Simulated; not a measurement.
# AlNO4 (built on the sites of a database entry of AlAsO4): phonon inputs changed

Which inputs matter for the phonons of AlNO4 (built on the sites of a database entry of AlAsO4), and which break the run?

Program: an electronic-structure code. Level of theory: DFT r2SCAN, scalar-relativistic, plane waves, PAW. Results are calculated unless marked as measured.

The structure was built from a prototype and need not be the compound's stable phase.

## 1. Set-up

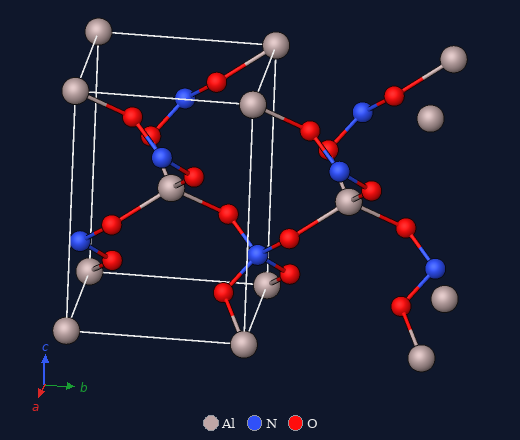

The cell as given, slightly off an axis (aluminium light grey, nitrogen blue, oxygen red). 1×2×1 cells are drawn. This picture shows the conventional cell, with its axes. Bonds to atoms that aren't drawn are left out. Some periodic images of atoms are drawn too.

Coordinates:

```cif
data_structure
_symmetry_space_group_name_H-M 'P 1'
_symmetry_Int_Tables_number 1
_cell_length_a 4.5187
_cell_length_b 4.5187
_cell_length_c 4.5187
_cell_angle_alpha 120.192
_cell_angle_beta 120.192
_cell_angle_gamma 89.668
_cell_volume 65.05
loop_
_atom_site_label
_atom_site_type_symbol
_atom_site_fract_x
_atom_site_fract_y
_atom_site_fract_z
_atom_site_occupancy
Al1 Al 0.00000 0.00000 0.00000 1
N2 N 0.25000 0.75000 0.50000 1
O3 O 0.29302 0.43839 0.46893 1
O4 O 0.56161 0.03054 0.85463 1
O5 O 0.96946 0.82409 0.53107 1
O6 O 0.17591 0.70698 0.14537 1
```

## 2. Modes at Γ

The cell comes from relaxations at this level that are not shown. The zone centre is the only wavevector solved here; it holds the modes that light can see, as far as symmetry allows. The response to a homogeneous field gives the Born charges and the dielectric tensor.

File input.yaml:

```yaml
crystal:
  lattice:
    - [-2.2528086437, 2.2528086437, 3.2044848456]
    - [2.2528086437, -2.2528086437, 3.2044848456]
    - [2.2528086437, 2.2528086437, -3.2044848456]
  atoms:
    - { symbol: Al, position: [0.0, 0.0, 0.0] }
    - { symbol: "N", position: [0.25, 0.75, 0.5] }
    - { symbol: O, position: [0.2930208734, 0.4383922331, 0.468934886] }
    - { symbol: O, position: [0.5616077669, 0.0305426528, -0.1453713597] }
    - { symbol: O, position: [0.9694573472, 0.8240859874, 0.531065114] }
    - { symbol: O, position: [0.1759140126, 0.7069791266, 1.1453713597] }
kpoints:
  mp_grid: { grid: [8, 8, 8] }
hamiltonian:
  xc: r2scan
scf:
  occupations: { method: fixed }
output:
  eigenvalues: true
phonons:
  method: dfpt
  dielectric: true
  rigid_motions: translations
```

Started as:

```sh
$ dft run input.yaml --threads 8 --pin off --max-ram 14336MiB --backend cpu --events-out ev --progress --plain --runs-dir out
```

Numbers of over 12 decimals in the logs are rounded to 6 here.

Log:

```text
Engine: dft, x86_64-unknown-linux-gnu
Pseudopotentials: kind: paw
Pseudopotential: Al, paw, valence charge 3, recommended cutoff 500 eV (meta_gga), Al.paw
Pseudopotential: N, paw, valence charge 5, recommended cutoff 500 eV (meta_gga), N.paw
Pseudopotential: O, paw, valence charge 6, recommended cutoff 500 eV (meta_gga), O.paw
Functional definition: r2SCAN
  parameter k0 = 0.174
  parameter k1 = 0.065
  parameter a1 = 4.9479
  exchange = r2scan_x(k0 = k0, k1 = k1, a1 = a1)
  correlation = r2scan_c
Crystal: 6 atoms, lattice volume = 65.053 Å³
Basis set: ecut = 500 eV, 1647 PW (Γ), exchange–correlation on 216×216×216 points (216 copies of the dense FFT grid, shifted against one another)
Bands: 22, of which v1, the nominal top of the filled ones, is band 16 counted from 1 (15 counted from 0)
Symmetry: 4 space group operations
k-points: 260 of 512 (irreducible under 1 space group operation, time reversal used)
Non-local potential: Al, projectors of the file, l = 0: 2, l = 1: 2, l = 2: 1
Non-local potential: N, projectors of the file, l = 0: 2, l = 1: 2, l = 2: 1
Non-local potential: O, projectors of the file, l = 0: 2, l = 1: 2, l = 2: 1
PAW form: soft (Blöchl's): semilocal exchange-correlation on the pseudo side does not see the compensation charge
PAW frozen core: Al, regenerated for the run's functional (the file was generated under x = pbe(κ = 0.804, μ = 0.219515), c = pbe(β = 0.066725))
PAW frozen core: N, regenerated for the run's functional (the file was generated under x = pbe(κ = 0.804, μ = 0.219515), c = pbe(β = 0.066725))
PAW frozen core: O, regenerated for the run's functional (the file was generated under x = pbe(κ = 0.804, μ = 0.219515), c = pbe(β = 0.066725))
PAW one-centre angular grid: Al, 302 points (default); XC on 160 Gauss nodes
PAW one-centre angular grid: N, 302 points (default); XC on 160 Gauss nodes
PAW one-centre angular grid: O, 302 points (default); XC on 160 Gauss nodes
Initial density: superposition of atomic densities (neutral atoms: chi_scale 0, normalization atom), corrected by the library's trained network
Initial wavefunctions: pseudopotential atomic-orbital guess
Functional: x = r2scan, c = r2scan; τ floored in thin density (d = 2e-4 eV/Å³)
SCF iter   1: F=—  HF=-3195.669809 eV  |F-HF|=—  |Δ(HF+E_count)|=         —  Δρ=1.26e-2  dr2=6.41e-2  dr2_τ=5.24e-1  ethr=1.77e-3  ⟨swp⟩=4.8  Hψ=24958  notcnv=0  defer=1021
preconditioner: auto → none  [insulator: Δε(μ)=6.795 eV  Ē_g=17.825 eV  n_scr=14 (ndim 8)  ℏωp=26.0 eV  f_vac=0.097  ε∞_Penn≈3.1]
SCF iter   2: F=—  HF=-3195.791903 eV  |F-HF|=—  |Δ(HF+E_count)|=   1.22e-1  Δρ=7.54e-3  dr2=1.55e-2  dr2_τ=3.95e-3  ethr=2.00e-4  ⟨swp⟩=2.8  Hψ=12806  notcnv=0  defer=1027
SCF iter   3: F=—  HF=-3195.789798 eV  |F-HF|=—  |Δ(HF+E_count)|=   2.10e-3  Δρ=3.11e-3  dr2=2.89e-3  dr2_τ=5.47e-4  ethr=4.86e-5  ⟨swp⟩=2.0  Hψ=8802  notcnv=0  defer=1038
SCF iter   4: F=—  HF=-3195.789536 eV  |F-HF|=—  |Δ(HF+E_count)|=   2.62e-4  Δρ=8.34e-4  dr2=1.41e-4  dr2_τ=2.87e-5  ethr=9.02e-6  ⟨swp⟩=2.0  Hψ=8876  notcnv=0  defer=1038
SCF iter   5: F=—  HF=-3195.789559 eV  |F-HF|=—  |Δ(HF+E_count)|=   2.31e-5  Δρ=1.74e-4  dr2=5.76e-6  dr2_τ=1.30e-6  ethr=4.41e-7  ⟨swp⟩=2.9  Hψ=10195  notcnv=0  defer=886
SCF iter   6: F=—  HF=-3195.789560 eV  |F-HF|=—  |Δ(HF+E_count)|=   1.43e-6  Δρ=4.59e-5  dr2=3.92e-7  dr2_τ=7.62e-8  ethr=1.80e-8  ⟨swp⟩=2.0  Hψ=7682  notcnv=0  defer=371
SCF iter   7: F=—  HF=-3195.789561 eV  |F-HF|=—  |Δ(HF+E_count)|=   3.77e-7  Δρ=5.10e-6  dr2=3.97e-9  dr2_τ=8.80e-10  ethr=1.23e-9  ⟨swp⟩=2.2  Hψ=8717  notcnv=0  defer=371
SCF iter   8: F=—  HF=-3195.789561 eV  |F-HF|=—  |Δ(HF+E_count)|=   5.59e-9  Δρ=8.46e-7  dr2=1.60e-10  dr2_τ=4.28e-11  ethr=1.24e-11  ⟨swp⟩=2.0  Hψ=9098  notcnv=0  defer=371
SCF iter   9: F=-3195.789561 eV  HF=-3195.789561 eV  |F-HF|=1.36e-12  |Δ(HF+E_count)|=  1.12e-10  Δρ=1.12e-7  dr2=3.73e-12  dr2_τ=5.92e-13  ethr=1.00e-12  ⟨swp⟩=11.3  Hψ=33762  notcnv=0
SCF 1 converged in 9 iterations: F = -3195.789561 eV  dr2 = 3.73e-12
  greatest PAW one-centre occupation: 0.875 electrons in one spin orbital (limit 2), on the O atom at site 3 (counted from 0), in its partial waves of l = 0
NSCF: frozen V_eff on 3 k-points
DFPT response loops at Γ: preconditioner auto → none (the input reference at scf.mixing.eps_inf says where Resta's filter doesn't serve); β = 0.50; Broyden in place of MSR1
SCF converged after 9 iterations
Free energy (F): -3195.789561 eV
Harris-Foulkes:  -3195.789561 eV  (|F-HF|=1.36e-12)
Internal energy: -3195.789561 eV  (E = F + TS)
E sigma→0 (E₀):  -3195.789561 eV
Fermi energy:    2.324153 eV
--- Per-component energies (eV) ---
  E_band       = -191.103914
  E_kinetic    = 863.133094
  E_local      = -2248.173217  (includes V_loc(G=0)·N_el)
  E_nonlocal   = 244.049893
  E_hartree    = 811.409222
  E_xc         = -387.244424
  E_vxc        = -537.010969  (∫ρ·V_xc dr)
  E_paw        = -1241.880924  (= ΣΔE_a)
  E_vpaw       = -170.695536  (= ΣTr[D̂ρ^β])
  E_aug_tail   = 0.004080  (compensation charges beyond the density's cutoff)
  E_vtau       = 34.770340  (kinetic-family band-sum trace: ∫τ·v_τ [+ j·A + Jᵃ·Aᵃ] dr)
  E_ewald      = -1236.869848
  E_core_change = -0.217436  (= ΣΔE_core)
  E_smearing   = -0.000000  (= −TS)
  E_closure    = -0.000000  (closes the sum)
  Σ components = -3195.789561   (vs F -3195.789561, Δ=0.00e0)
--- Band table (eV; the first three rows and the last of 260) ---
  k-point 0: bands = [... 12 lower, 1.1136, 1.4392, 1.7318, 1.7318, 9.0540, 10.6230, 11.7640, 11.7640, ... 2 higher]
  k-point 1: bands = [... 12 lower, 1.1530, 1.3393, 1.7601, 1.8085, 9.4304, 10.7229, 11.4558, 11.6734, ... 2 higher]
  k-point 2: bands = [... 12 lower, 1.0941, 1.3913, 1.8816, 1.9861, 10.0361, 10.8994, 11.0468, 11.6578, ... 2 higher]
  k-point 259: bands = [... 12 lower, 0.2898, 1.8642, 2.3241, 2.3241, 9.7585, 11.2439, 11.2439, 11.6474, ... 2 higher]
--- Phonons (Γ-DFPT): 7 representative perturbations + reference, on 260 of 512 k-points (Σ response iterations 50) ---
  k mesh reduced under 1 symmetry operation, with k and −k counted as one. Each operation leaves every solved perturbation unchanged. A smaller set is not considered because the functional reads the kinetic-energy density
  ASR residual: 8.911e-5 → 0.000e0 eV/Å²; symmetrization residual: 5.956e-6 eV/Å²
  ASR residual per site (eV/Å²): 1.43e-5 6.39e-5 8.91e-5 8.91e-5 8.91e-5 8.91e-5
  Γ frequencies (cm⁻¹): 0.00 0.00 0.00 189.09 189.09 376.97 418.86 489.75 538.83 538.83 631.49 758.55 817.36 817.36 942.82 942.82 959.37 971.65
  ε∞ (high-frequency dielectric tensor):
        2.597117    -0.000000    -0.000000
        0.000000     2.597117     0.000000
       -0.000000    -0.000000     2.592554
  ε⁰ (static dielectric tensor: ions relaxed, cell fixed):
        4.623731    -0.000000     0.000000
        0.000000     4.623731    -0.000000
        0.000000    -0.000000     5.184009
  ε⁰ − ε∞ (ionic part):
        2.026614    -0.000000     0.000000
       -0.000000     2.026614    -0.000000
        0.000000    -0.000000     2.591454
  softest optical mode at Γ: 189.09 cm⁻¹; the repairs (sum rule, projections) moved no ω² at Γ by more than (2.15 cm⁻¹)²
  Born effective charges Z* (e; rows j = field, columns β = displacement):
    site 0:
         2.85008    0.47436    0.00000
        -0.47436    2.85008    0.00000
         0.00000    0.00000    2.89876
    site 1:
         2.38074   -0.35938    0.00000
         0.35938    2.38074    0.00000
         0.00000   -0.00000    2.28928
    site 2:
        -1.62039    0.12931   -0.60064
         0.18680   -0.99502    0.11526
        -0.58364    0.03572   -1.29701
    site 3:
        -0.99502   -0.18680   -0.11526
        -0.12931   -1.62039   -0.60064
        -0.03572   -0.58364   -1.29701
    site 4:
        -1.62039    0.12931    0.60064
         0.18680   -0.99502   -0.11526
         0.58364   -0.03572   -1.29701
    site 5:
        -0.99502   -0.18680    0.11526
        -0.12931   -1.62039    0.60064
         0.03572    0.58364   -1.29701
  Z* charge neutrality: 1.247e-5 e pre-enforcement
  k-mesh period / interband length: 36.1 Å / 1.09 Å = 33.06 at k = (0.0000, 0.0000, 0.0000), direct gap 7.322 eV — 14 or more, which is no proof of convergence
  optical modes at Γ without the LO–TO term, one row a degenerate level:
      ω (cm⁻¹)  modes    IR ((D/Å)²/amu)
        189.09      2             0.9893
        376.97      1             7.9014
        418.86      1             0.0000
        489.75      1             0.0000
        538.83      2            13.2037
        631.49      1             0.0193
        758.55      1             3.9205
        817.36      2             7.2078
        942.82      2            35.2829
        959.37      1             0.0000
        971.65      1            15.6511
  optical modes at Γ + LO–TO along q̂ = [1.0000, 0.0000, 0.0000]:
      ω (cm⁻¹)  modes    IR ((D/Å)²/amu)
        189.09      1             0.4946
        198.75      1             0.1773
        376.97      1             7.9014
        418.86      1             0.0000
        489.75      1             0.0000
        538.83      1             6.6018
        587.21      1             2.7003
        631.49      1             0.0193
        758.55      1             3.9205
        817.36      1             3.6039
        831.78      1             0.9135
        942.82      1            17.6414
        959.37      1             0.0000
        971.65      1            15.6511
       1079.21      1            24.5507
  optical modes at Γ + LO–TO along q̂ = [0.0000, 1.0000, 0.0000]:
      ω (cm⁻¹)  modes    IR ((D/Å)²/amu)
        189.09      1             0.4946
        198.75      1             0.1773
        376.97      1             7.9014
        418.86      1             0.0000
        489.75      1             0.0000
        538.83      1             6.6018
        587.21      1             2.7003
        631.49      1             0.0193
        758.55      1             3.9205
        817.36      1             3.6039
        831.78      1             0.9135
        942.82      1            17.6414
        959.37      1             0.0000
        971.65      1            15.6511
       1079.21      1            24.5507
  optical modes at Γ + LO–TO along q̂ = [0.0000, 0.0000, 1.0000]:
      ω (cm⁻¹)  modes    IR ((D/Å)²/amu)
        189.09      2             0.9893
        418.86      1             0.0000
        461.55      1             3.8349
        489.75      1             0.0000
        538.83      2            13.2037
        631.65      1             0.0123
        781.86      1             1.9433
        817.36      2             7.2078
        942.82      2            35.2829
        959.37      1             0.0000
       1088.47      1            21.7019
```

The job ended after 3.7 min (8 threads of Intel Xeon Platinum 8259CL at 2.50GHz (Skylake/Cascade Lake), shared host; peak memory 4 GiB).

This step gave:

```
gap on the k-mesh                                       : 6.730 eV
volume per atom                                         : 10.84 Å³
sum-rule residual before enforcement                    : 8.91e-5 eV/Å²
miss of the charge sum rule                             : 1.25e-5 e
point group                                             : -4
highest optical mode at the zone centre (no LO-TO term) : 971.6 cm⁻¹
lowest optical zone-centre mode                         : 189.1 cm⁻¹
mean high-frequency dielectric constant                 : 2.596
largest Born charge (third of the trace)                : 2.866 e
mean static dielectric constant                         : 4.810
top of the zone-centre spectrum with the field          : 1088 cm⁻¹
```

Without the LO-TO term. Patterns of degenerate modes are one choice out of their space. The modes at Γ (shares of kinetic energy by element, %):

```csv
mode,frequency (cm⁻¹),symmetry,Al %,N %,O %
1,0.0,acoustic,26,13,61
2,0.0,acoustic,26,13,61
3,0.0,acoustic,26,13,61
4,189.1,E,6,0,94
5,189.1,E,6,0,94
6,377.0,B,63,1,36
7,418.9,A,0,0,100
8,489.8,A,0,0,100
9,538.8,E,55,3,42
10,538.8,E,55,3,42
11,631.5,B,0,0,100
12,758.5,B,11,4,85
13,817.4,E,14,5,81
14,817.4,E,14,5,81
15,942.8,E,0,78,21
16,942.8,E,0,78,21
17,959.4,A,0,0,100
18,971.6,B,0,82,18
```

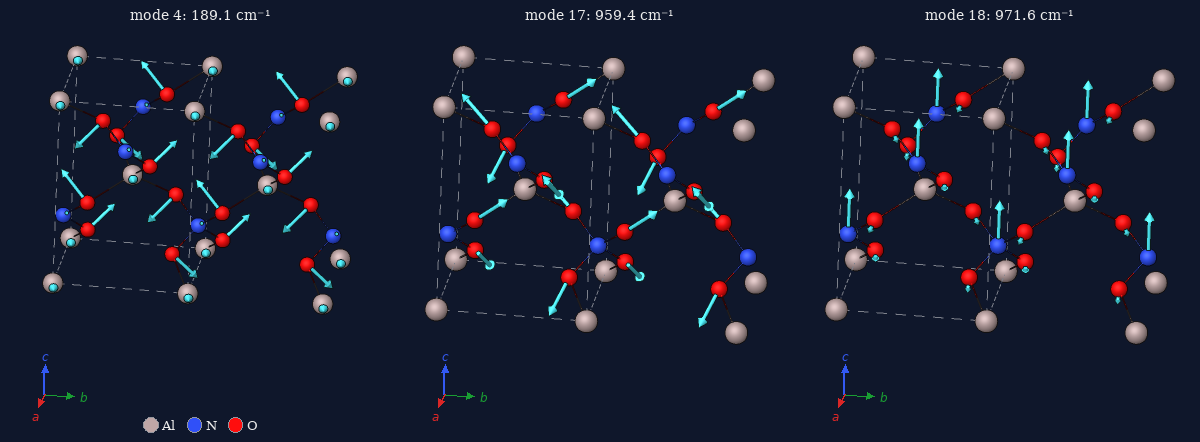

Displacement patterns of modes 4, 17 and 18 at Γ; arrows are exaggerated. Bonds to atoms that aren't drawn are left out. 1×2×1 conventional cells are drawn. Some periodic images of atoms are drawn too.

Before it was imposed, the acoustic sum rule was missed by 8.9e-5 eV/Å² and the charge sum rule by 1.2e-5 e. Small misses are needed for a sound result but don't prove that mesh and cutoff are converged. The lowest optical mode is real, 189 cm⁻¹.

## 3. Test: finite displacements in a 3×3×3 supercell

The change under test: finite displacements in a 3×3×3 supercell. Against the base run the input also has no field response and a cap on SCF iterations.

input.yaml, the sections that differ from step 2:

```yaml
scf:
  occupations: { method: fixed }
  max_iter: 50
phonons:
  method: fd
  supercell: [3, 3, 3]
  temperatures: { t_max: 1000, t_step: 50 }
  qpath:
    path:
      - [[0.0, 0.0, 0.0], [0.0, 0.0, 0.5], [0.25, 0.25, 0.25], [0.0, 0.5, 0.0], [0.0, 0.0, 0.0], [0.5, 0.5, -0.5], [0.37355837, 0.62644163, -0.37355837]]
      - [[-0.37355837, 0.37355837, 0.37355837], [0.0, 0.0, 0.0]]
      - [[0.0, 0.0, 0.5], [-0.24711674, 0.24711674, 0.5]]
      - [[0.5, 0.5, -0.24711674], [0.5, 0.5, -0.5]]
    npoints: 10
# crystal, kpoints, hamiltonian, output: as in step 2
```

Log:

```text
Error: 3 input errors — fix all and re-run
  1. invalid value for `phonons.supercell`: axis 0: the count 3 must divide kpoints.mp_grid.grid dimension 8 — the displaced supercells solve the k-mesh folded onto them, whose points must be the deck's own; the next dimension that the batch's repeats divide is 9
  2. invalid value for `phonons.supercell`: axis 1: the count 3 must divide kpoints.mp_grid.grid dimension 8 — the displaced supercells solve the k-mesh folded onto them, whose points must be the deck's own; the next dimension that the batch's repeats divide is 9
  3. invalid value for `phonons.supercell`: axis 2: the count 3 must divide kpoints.mp_grid.grid dimension 8 — the displaced supercells solve the k-mesh folded onto them, whose points must be the deck's own; the next dimension that the batch's repeats divide is 9
```

The job ended after 0.03 s (8 threads; peak memory 0.043 GiB).

The program refused the input before any cycle.

The program's message: “Error: 3 input errors — fix all and re-run
  1. invalid value for `phonons.supercell`: axis 0: the count 3 must divide kpoints.mp_grid.grid dimension 8 — the displaced supercells solve the k-mesh fold …”

The fault put into the input: a supercell that doesn't divide the k mesh.

## 4. Outcome

| Item | Value |
| --- | --- |
| highest optical mode at the zone centre (no LO-TO term), base | 972 cm⁻¹ |
| lowest optical zone-centre mode, base | 189 cm⁻¹ |

With finite displacements in a 3×3×3 supercell the run was refused at the start: a supercell that doesn't divide the k mesh. The starting cell was built on a prototype and not taken from a measurement, so the phase need not exist. These are harmonic frequencies at zero temperature: anharmonic shifts, linewidths and thermal expansion are left out.

[Logs are printed without paths, hosts, clocks, repeated set-up lines and the standing remarks that a program may print on its own settings, such as how far it seeks lower states.]

[Hosts, paths, dates, database ids (printed as entryN), source tags and the programs' standing remarks are cut or masked in the printed files.]
